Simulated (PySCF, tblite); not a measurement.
# C4H13FGeSi2: geometry, infrared bands and NMR shifts

What infrared bands and NMR shifts should C4H13FGeSi2 (`F[SiH2][SiH2][GeH2][CH]1CCC1`) show?

The runs use tblite 0.8.0 and PySCF 2.14.0, with density-fitted response routines of our own; the level of theory stands in each step. All values are computed, except where a source is named. Atoms count from 0, in the outputs and in this text.

**1. Starting geometry**

21 atoms, charge 0, multiplicity 1; geometry from: force field or distance geometry start.

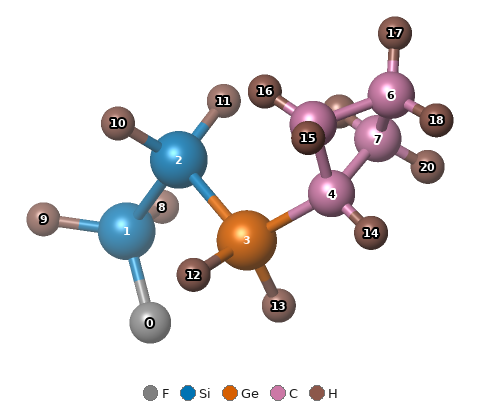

The starting geometry (fluorine grey, silicon blue, germanium orange, carbon pink, hydrogen brown), atoms numbered.

**2. Geometry optimisation with GFN2-xTB**

What the job is given:

```
{"job": {"kind": "relax", "xc": "GFN2-xTB", "basis": "xTB"}, "charge": 0, "multiplicity": 1}
F     -3.784400    -1.460900    -1.029500
Si    -3.850100     0.020100    -0.228600
Si    -1.811900     0.499000     0.624200
Ge    -0.427300    -1.207900     0.009000
C      1.420600    -0.698300    -0.159800
C      2.039500    -0.047100     1.061400
C      2.868000     0.771500     0.068100
C      1.665800     0.651000    -0.846200
H     -4.115900     1.040400    -1.225300
H     -4.890900     0.055200     0.828800
H     -1.919900     0.585100     2.081800
H     -1.421100     1.806500     0.112600
H     -0.512100    -2.363800     1.071900
H     -0.883400    -1.752500    -1.375100
H      2.093700    -1.460900    -0.612200
H      2.634600    -0.761900     1.673400
H      1.321000     0.533500     1.660800
H      3.100100     1.792200     0.395100
H      3.751000     0.187000    -0.280500
H      0.823500     1.315100    -0.609900
H      1.890400     0.513800    -1.911200
```

The run is started by

```sh
$ OMP_NUM_THREADS=1 python probes_run.py task.json out
```

The driver reads the jobs from task.json and runs them one after another.

What it wrote:

```text
step      E/eV     max force
  0    -688.91490    2.168
  1    -689.12956    1.080
  2    -689.27627    0.957
  3    -689.35088    0.977
  4    -689.40924    0.510
  5    -689.44617    0.437
  6    -689.49511    0.407
  7    -689.53003    0.490
  8    -689.56005    0.416
  9    -689.57907    0.280
 10    -689.59263    0.240
 11    -689.60432    0.246
 12    -689.61496    0.338
 13    -689.62449    0.275
 14    -689.63174    0.169
 15    -689.63635    0.188
 16    -689.63986    0.178
 17    -689.64398    0.174
 18    -689.64938    0.177
 19    -689.65491    0.169
 20    -689.65895    0.128
 21    -689.66168    0.109
 22    -689.66393    0.120
 23    -689.66628    0.116
 24    -689.66898    0.120
 25    -689.67190    0.150
 26    -689.67483    0.176
 27    -689.67759    0.158
 28    -689.67999    0.091
 29    -689.68200    0.090
 30    -689.68386    0.106
 31    -689.68582    0.119
 32    -689.68781    0.091
 33    -689.68961    0.099
 34    -689.69114    0.093
 35    -689.69255    0.093
 36    -689.69386    0.094
 37    -689.69496    0.072
 38    -689.69572    0.059
 39    -689.69624    0.057
 40    -689.69668    0.064
 41    -689.69710    0.061
 42    -689.69743    0.048
 43    -689.69766    0.037
 44    -689.69780    0.033
 45    -689.69789    0.026
 46    -689.69798    0.024
 47    -689.69808    0.029
 48    -689.69818    0.031
 49    -689.69828    0.028
 50    -689.69842    0.037
 51    -689.69858    0.034
 52    -689.69876    0.041
 53    -689.69891    0.034
 54    -689.69905    0.034
 55    -689.69919    0.038
 56    -689.69936    0.028
 57    -689.69954    0.032
 58    -689.69974    0.037
 59    -689.69995    0.057
 60    -689.70025    0.067
 61    -689.70064    0.060
 62    -689.70104    0.055
 63    -689.70138    0.044
 64    -689.70166    0.043
 65    -689.70198    0.053
 66    -689.70243    0.057
 67    -689.70297    0.066
 68    -689.70352    0.063
 69    -689.70400    0.046
 70    -689.70439    0.056
 71    -689.70475    0.049
 72    -689.70510    0.042
 73    -689.70546    0.052
 74    -689.70578    0.053
 75    -689.70618    0.043
 76    -689.70663    0.048
 77    -689.70697    0.044
 78    -689.70743    0.049
 79    -689.70789    0.047
 80    -689.70827    0.035
 81    -689.70849    0.029
 82    -689.70864    0.032
 83    -689.70877    0.031
 84    -689.70888    0.023
 85    -689.70895    0.028
 86    -689.70901    0.023
 87    -689.70908    0.022
 88    -689.70918    0.019
 89    -689.70927    0.019
 90    -689.70934    0.017
 91    -689.70939    0.016
 92    -689.70943    0.018
 93    -689.70950    0.023
 94    -689.70961    0.029
 95    -689.70973    0.026
 96    -689.70981    0.022
 97    -689.70987    0.017
 98    -689.70992    0.020
 99    -689.70997    0.022
100    -689.71004    0.021
101    -689.71017    0.021
102    -689.71023    0.026
103    -689.71040    0.030
104    -689.71056    0.022
105    -689.71067    0.025
106    -689.71072    0.024
107    -689.71079    0.021
108    -689.71085    0.017
109    -689.71091    0.015
110    -689.71096    0.016
111    -689.71103    0.018
112    -689.71110    0.017
113    -689.71116    0.019
114    -689.71116    0.035
115    -689.71126    0.016
116    -689.71133    0.014
117    -689.71146    0.014
118    -689.71152    0.016
119    -689.71159    0.025
120    -689.71166    0.024
121    -689.71182    0.023
122    -689.71192    0.024
123    -689.71205    0.027
124    -689.71213    0.025
125    -689.71220    0.023
126    -689.71229    0.021
127    -689.71246    0.031
128    -689.71258    0.034
129    -689.71275    0.034
130    -689.71289    0.029
131    -689.71304    0.033
132    -689.71316    0.026
133    -689.71324    0.047
134    -689.71338    0.030
135    -689.71351    0.027
136    -689.71378    0.030
137    -689.71397    0.031
138    -689.71429    0.038
139    -689.71465    0.048
140    -689.71507    0.040
141    -689.71524    0.075
142    -689.71559    0.050
143    -689.71595    0.034
144    -689.71642    0.047
145    -689.71667    0.053
146    -689.71704    0.051
147    -689.71741    0.046
148    -689.71768    0.049
149    -689.71794    0.049
150    -689.71815    0.038
151    -689.71843    0.025
152    -689.71854    0.023
153    -689.71864    0.018
154    -689.71868    0.011
155    -689.71870    0.012
156    -689.71873    0.016
157    -689.71876    0.019
158    -689.71881    0.018
159    -689.71886    0.018
160    -689.71889    0.018
161    -689.71892    0.016
162    -689.71896    0.015
163    -689.71902    0.019
164    -689.71911    0.023
165    -689.71920    0.027
166    -689.71929    0.026
167    -689.71938    0.019
168    -689.71950    0.022
169    -689.71964    0.027
170    -689.71983    0.030
171    -689.72010    0.036
172    -689.72050    0.048
173    -689.72110    0.064
174    -689.72180    0.074
175    -689.72244    0.061
176    -689.72271    0.067
177    -689.72315    0.061
178    -689.72356    0.042
179    -689.72403    0.032
180    -689.72449    0.048
181    -689.72495    0.061
182    -689.72540    0.064
183    -689.72583    0.044
184    -689.72611    0.031
185    -689.72639    0.034
186    -689.72659    0.029
187    -689.72693    0.036
188    -689.72724    0.032
189    -689.72751    0.037
190    -689.72768    0.030
191    -689.72778    0.020
192    -689.72786    0.019
193    -689.72792    0.016
194    -689.72799    0.015
195    -689.72805    0.016
196    -689.72813    0.018
197    -689.72821    0.020
198    -689.72829    0.024
199    -689.72838    0.024
200    -689.72847    0.021
201    -689.72858    0.020
202    -689.72870    0.024
203    -689.72882    0.029
204    -689.72896    0.029
205    -689.72910    0.033
206    -689.72924    0.027
207    -689.72939    0.026
208    -689.72956    0.027
209    -689.72974    0.029
210    -689.72987    0.028
211    -689.72996    0.025
212    -689.73003    0.021
213    -689.73010    0.018
214    -689.73016    0.015
215    -689.73019    0.011
216    -689.73021    0.011
217    -689.73023    0.010
```

The steps of the relaxation: (not every step is listed)

| step | energy from step 0 (eV) | largest force (eV/Å) |
| --- | --- | --- |
| 0 | 0.0000 | 2.1678 |
| 1 | -0.2147 | 1.0800 |
| 2 | -0.3614 | 0.9567 |
| 3 | -0.4360 | 0.9774 |
| 4 | -0.4943 | 0.5102 |
| 5 | -0.5313 | 0.4367 |
| 6 | -0.5802 | 0.4070 |
| 7 | -0.6151 | 0.4895 |
| 8 | -0.6452 | 0.4160 |
| 28 | -0.7651 | 0.0910 |
| 48 | -0.7833 | 0.0311 |
| 68 | -0.7886 | 0.0626 |
| 88 | -0.7943 | 0.0193 |
| 108 | -0.7960 | 0.0170 |
| 128 | -0.7977 | 0.0338 |
| 148 | -0.8028 | 0.0492 |
| 168 | -0.8046 | 0.0223 |
| 188 | -0.8123 | 0.0320 |
| 208 | -0.8147 | 0.0273 |
| 212 | -0.8151 | 0.0211 |
| 213 | -0.8152 | 0.0185 |
| 214 | -0.8153 | 0.0150 |
| 215 | -0.8153 | 0.0108 |
| 216 | -0.8153 | 0.0106 |
| 217 | -0.8153 | 0.0095 |

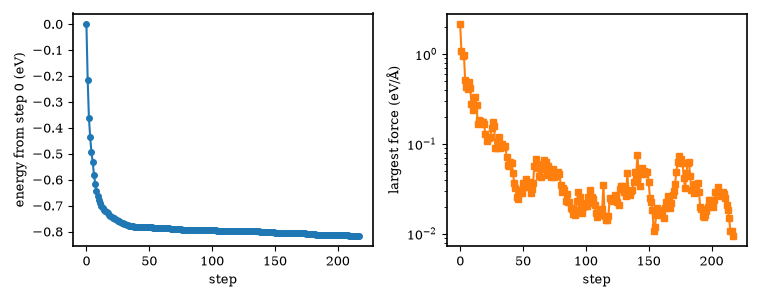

Energy and force, step by step.

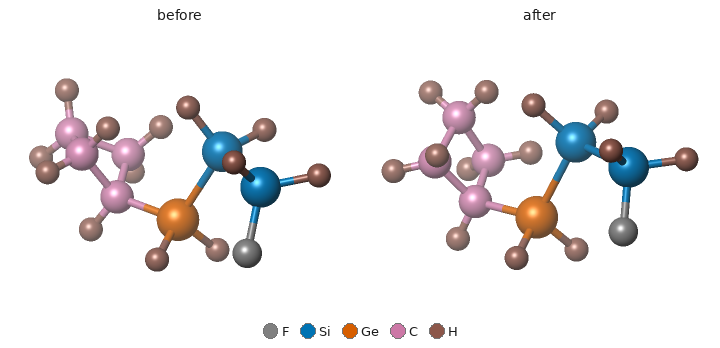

The geometry before (left) and after (right).

Distances of close pairs at the start and the end, largest changes first:

```
   bond  before (Å)  after (Å)  change (Å)
Si2–Ge3       2.282      2.356      +0.073
 F0–Si1       1.685      1.617      -0.068
 Ge3–C4       1.924      1.992      +0.067
Ge3–H12       1.573      1.516      -0.057
Si1–Si2       2.261      2.309      +0.048
Ge3–H13       1.556      1.513      -0.042
 C6–H18       1.115      1.089      -0.026
 Si1–H9       1.484      1.459      -0.025
```

The final coordinates are the input of the step that follows.

**3. Infrared spectrum with GFN2-xTB**

What the job is given:

```
{"job": {"kind": "ir", "xc": "GFN2-xTB", "basis": "xTB"}, "charge": 0, "multiplicity": 1}
F     -3.985894    -1.129153    -0.676402
Si    -3.909608     0.347376    -0.021673
Si    -1.673698     0.656095     0.462889
Ge    -0.397038    -1.235592    -0.120677
C      1.569546    -0.942412    -0.236366
C      2.186469    -0.341293     1.036131
C      2.219325     1.026506     0.346057
C      1.951800     0.337423    -0.996432
H     -4.490128     1.190915    -1.061823
H     -4.842456     0.252246     1.095953
H     -1.466601     0.961635     1.887693
H     -1.155819     1.837163    -0.247895
H     -0.603365    -2.400217     0.826908
H     -0.816447    -1.824391    -1.450196
H      2.062665    -1.847772    -0.595499
H      3.182224    -0.729089     1.248603
H      1.588152    -0.402608     1.946357
H      1.393870     1.666411     0.656737
H      3.151036     1.584720     0.424365
H      1.174363     0.786261    -1.617330
H      2.852683     0.222720    -1.598462
```

What it wrote:

```text
mode    cm-1     km/mol
  1       8.8      1.36
  2      17.5      0.25
  3      44.3      0.98
  4      46.5      0.33
  5      70.1      0.08
  6     109.2      0.31
  7     179.2     12.50
  8     184.7      1.04
  9     262.4      3.38
 10     305.0     45.66
 11     342.0      3.32
 12     349.3      8.11
 13     428.7     15.85
 14     470.9      7.53
 15     516.3      6.17
 16     562.8     26.61
 17     586.0     70.71
 18     592.0    932.07
 19     633.3      8.54
 20     683.4     34.84
 21     705.9    216.01
 22     718.0      6.84
 23     782.1    291.61
 24     792.4    122.24
 25     818.7      9.03
 26     820.3    206.35
 27     847.7      5.33
 28     864.3    215.98
 29     992.1     12.29
 30     996.2      0.07
 31    1031.0     16.15
 32    1038.8      1.04
 33    1060.4      3.31
 34    1097.5      0.54
 35    1173.4      0.13
 36    1183.1      4.37
 37    1218.6      2.33
 38    1222.5     15.03
 39    1247.5      0.03
 40    1266.3      0.07
 41    1266.9      0.58
 42    1473.4      0.22
 43    1481.2      1.68
 44    1495.8      1.92
 45    1865.7    353.86
 46    1939.1    489.28
 47    2163.1    295.77
 48    2170.2    249.13
 49    2269.4    455.21
 50    2290.2    169.43
 51    2931.8     46.86
 52    2951.6     39.64
 53    2958.0     35.79
 54    2985.4      4.89
 55    2992.0     50.34
 56    2997.5     88.29
 57    3003.5    121.73
```

Which atoms move in the most intense modes:

```
cm⁻¹  km/mol                                   atoms
 592   932.1  H11 34 %, H12 21 %, H10 12 %, H13 10 %
 706   216.0                        H8 40 %, H9 39 %
 782   291.6    H8 30 %, H9 29 %, H11 15 %, H10 15 %
1866   353.9                      H12 62 %, H13 37 %
1939   489.3                      H13 61 %, H12 37 %
2163   295.8                                H11 93 %
2170   249.1                                H10 94 %
2269   455.2                        H8 62 %, H9 33 %
```

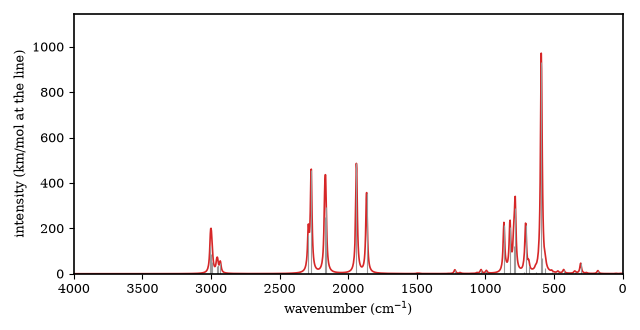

The infrared spectrum from these modes, unscaled. Lines are broadened to a width of 14 cm⁻¹ (Lorentzian).

**4. NMR shieldings: PBE0/pcSseg-1**

Settings changed since step 3:

```diff
@@ -1,2 +1,2 @@
-{"job": {"kind": "ir", "xc": "GFN2-xTB", "basis": "xTB"}, "charge": 0, "multiplicity": 1}
+{"job": {"kind": "nmr", "xc": "PBE0", "basis": "pcSseg-1"}, "charge": 0, "multiplicity": 1}
 F     -3.985894    -1.129153    -0.676402
```

With the program's defaults for keys left out, this is: GIAO PBE0/pcSseg-1 NMR shielding, non-relativistic, gas phase.

What it wrote:

```text
coarse grid: 78400 points
cycle   1  E = -2914.9203042773  dE = -4.644e-02  |g| = 1.033e+00  |ddm| = 4.198e+00
cycle   2  E = -2914.8174676051  dE =  1.028e-01  |g| = 1.263e+00  |ddm| = 1.555e+00
cycle   3  E = -2915.0280300679  dE = -2.106e-01  |g| = 1.711e-01  |ddm| = 1.065e+00
cycle   4  E = -2915.0321941284  dE = -4.164e-03  |g| = 5.578e-02  |ddm| = 1.473e-01
cycle   5  E = -2915.0325084527  dE = -3.143e-04  |g| = 7.792e-03  |ddm| = 4.174e-02
cycle   6  E = -2915.0325207706  dE = -1.232e-05  |g| = 1.778e-03  |ddm| = 1.144e-02
cycle   7  E = -2915.0325216009  dE = -8.303e-07  |g| = 5.590e-04  |ddm| = 2.844e-03
final grid: 163168 points
cycle   8  E = -2915.0325105259  dE = -1.095e-07  |g| = 7.125e-04  |ddm| = 3.076e-03
cycle   9  E = -2915.0325103995  dE =  1.265e-07  |g| = 1.006e-03  |ddm| = 1.640e-03
cycle  10  E = -2915.0325106565  dE = -2.570e-07  |g| = 5.895e-05  |ddm| = 9.606e-04
cycle  11  E = -2915.0325106573  dE = -7.440e-10  |g| = 1.189e-05  |ddm| = 6.792e-05
converged SCF energy = -2915.0325106573

GIAO shielding tensors (ppm)
atom      isotropic    diamagn.    paramagn.     s11        s22        s33       span
  0 F      431.240     471.186     -39.947    371.387    455.804    466.528     95.142
  1 Si     336.115     876.016    -539.901    246.968    319.480    441.897    194.929
  2 Si     476.459     882.106    -405.647    451.216    486.378    491.783     40.567
  3 Ge    1570.335    2757.530   -1187.195   1492.565   1519.388   1699.052    206.486
  4 C      163.382     252.748     -89.366    156.131    160.567    173.448     17.317
  5 C      160.205     251.457     -91.253    146.096    156.274    178.245     32.149
  6 C      165.990     251.108     -85.118    151.826    166.195    179.950     28.124
  7 C      160.975     249.863     -88.887    147.117    157.292    178.517     31.400
  8 H       25.926      26.903      -0.977     22.315     24.576     30.888      8.573
  9 H       25.932      26.551      -0.618     22.253     24.564     30.980      8.727
 10 H       28.129      29.536      -1.406     24.030     26.221     34.136     10.106
 11 H       28.118      29.941      -1.823     23.670     27.204     33.481      9.811
 12 H       27.850      30.720      -2.871     20.573     23.137     39.840     19.267
 13 H       27.818      30.939      -3.122     20.147     23.687     39.619     19.472
 14 H       29.302      33.219      -3.917     24.002     28.655     35.250     11.248
 15 H       29.135      30.866      -1.731     25.768     26.451     35.187      9.418
 16 H       29.846      31.646      -1.800     25.175     29.143     35.219     10.044
 17 H       29.557      31.589      -2.032     25.298     30.446     32.927      7.629
 18 H       29.672      29.759      -0.087     25.604     26.330     37.083     11.479
 19 H       29.832      31.888      -2.056     25.060     29.559     34.878      9.818
 20 H       29.111      30.946      -1.836     25.808     26.383     35.141      9.333
```

It took 1.8 min on 1 thread of Arm Neoverse N1, shared host; peak memory 1.1 GiB.

The references, computed at this level on geometries of the same kind, shield at (ppm): 1H TMS 31.72, 13C TMS 186.9, 29Si TMS 349.2, 19F CFCl3 170.9, 73Ge GeMe4 1331. Their shielding less the atom's gives the shift. The references are single molecules in the gas phase, so shifts against H2O, NH3, PH3, H3PO4 or CFCl3 are not on the usual liquid scales and can be off by tens of ppm. Atoms listed in one row are averaged.

| atoms | environment | σ (ppm) | δ (ppm) |
| --- | --- | --- | --- |
| C5, C7 | sp3 CH2 in a ring | 160.6 | 26.3 |
| C4 | sp3 CH bonded to Ge | 163.4 | 23.5 |
| C6 | sp3 CH2 in a ring | 166.0 | 20.9 |
| H8, H9 | hydrogen on a silicon bonded to F, Si | 25.93 | 5.79 |
| H12, H13 | hydrogen on a germanium bonded to C, Si | 27.83 | 3.88 |
| H10, H11 | hydrogen on a silicon bonded to Ge, Si | 28.12 | 3.59 |
| H15, H20 | hydrogen on an sp3 CH2 in a ring | 29.12 | 2.59 |
| H14 | hydrogen on an sp3 CH bonded to Ge | 29.30 | 2.41 |
| H17 | hydrogen on an sp3 CH2 in a ring | 29.56 | 2.16 |
| H18 | hydrogen on an sp3 CH2 in a ring | 29.67 | 2.04 |
| H16, H19 | hydrogen on an sp3 CH2 in a ring | 29.84 | 1.88 |
| F0 | fluorine bonded to Si | 431.2 | -260.3 |
| Si1 | silicon bonded to F, Si, 2 H | 336.1 | 13.0 |
| Si2 | silicon bonded to Ge, Si, 2 H | 476.5 | -127.3 |
| Ge3 | germanium bonded to C, Si, 2 H | 1570 | -239 |

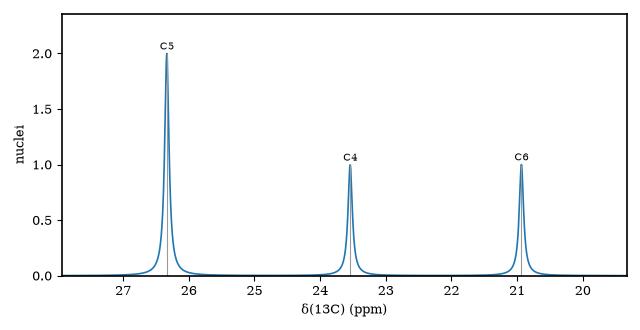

13C lines at the computed shifts, without couplings. Lines are broadened to a width of 0.08 ppm (Lorentzian).

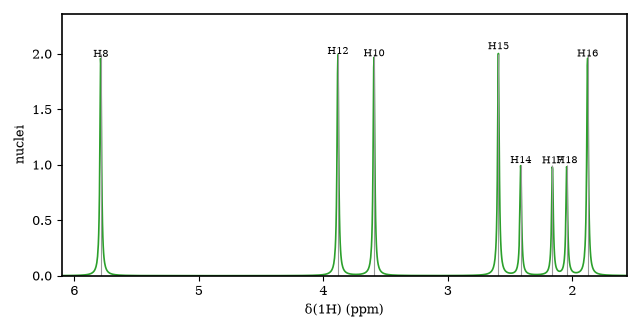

1H lines at the computed shifts, without couplings. Lines are broadened to a width of 0.02 ppm (Lorentzian).

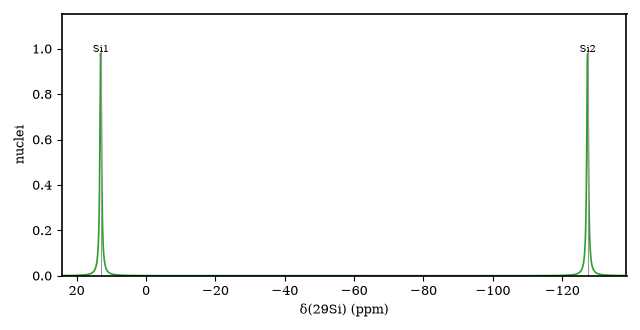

29Si lines at the computed shifts, without couplings. Lines are broadened to a width of 0.56 ppm (Lorentzian).

Charges from the same density, by scheme (e):

```
 atoms  Mulliken    IAO  Hirshfeld  ESP fit
    F0     -0.44  -0.55      -0.21    -0.29
   Si1      0.75   0.83       0.34     0.45
   Si2      0.01   0.10       0.15     0.13
   Ge3      0.10   0.35       0.24     0.15
    C4     -0.55  -0.32      -0.10     0.09
C5, C7     -0.15  -0.26      -0.08    -0.34
    C6     -0.24  -0.26      -0.07     0.16
```

Mulliken charges:

F0 -0.44; Si1 0.75; Si2 0.01; Ge3 0.10; C4 -0.55; C5 -0.15; C6 -0.24; C7 -0.15; H8 -0.10; H9 -0.10; H10 -0.02; H11 -0.02; H12 0.01; H13 0.02; H14 0.13; H15 0.12; H16 0.12; H17 0.14; H18 0.12; H19 0.12; H20 0.12

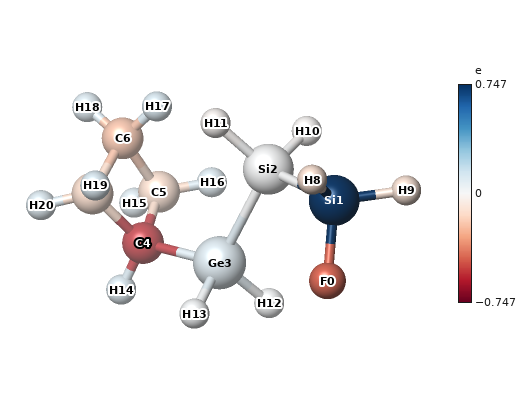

Mulliken charges, as colours on the atoms.

Mayer bond orders: F0–Si1 0.89, Si1–Si2 0.88, Si2–Ge3 0.89, Ge3–C4 0.88, C4–C5 0.98, C5–C6 1.04, C6–C7 1.04, C7–C4 0.98.

Ring of atoms C4, C5, C6, C7: NICS(0) 1.1, NICS(1) 0.1, NICS(1)zz 2.3 ppm (means of both faces).

**5. Outcome**

| quantity | value |
| --- | --- |
| strongest single infrared mode (GFN2-xTB) | 592 cm⁻¹, 932 km/mol |
| zero-point energy (GFN2-xTB) | 93.6 kcal/mol |
| 13C shifts against TMS (PBE0/pcSseg-1, means over atoms taken as alike) | 26.3, 23.5, 20.9 ppm |
| 1H shifts against TMS (PBE0/pcSseg-1, means over atoms taken as alike) | 5.79, 3.88, 3.59, 2.59, 2.41, 2.16, 2.04, 1.88 ppm |
| 19F shifts against CFCl3 (PBE0/pcSseg-1) | -260.3 ppm |
| 29Si shifts against TMS (PBE0/pcSseg-1) | 13.0, -127.3 ppm |
| 73Ge shifts against GeMe4 (PBE0/pcSseg-1) | -239 ppm |

**Reading.** The optimisation took 217 steps and gained 0.815 eV; among the close pairs (by a distance rule), Si2–Ge3 changed most, from 2.282 to 2.356 Å. No mode is imaginary among the 57: a minimum at this level. The strongest single mode, at 592 cm⁻¹, is carried by H11, H12, H10, H13. GFN2-xTB is a fitted tight-binding method: band positions and strengths are rough. Its intensities can rank the bands wrongly. At PBE0/pcSseg-1: Shielding is most anisotropic at Ge3 (span 206 ppm, paramagnetic term -1187 ppm). Spin-orbit coupling is left out, which matters for shieldings and couplings at and beside the heavy atoms.
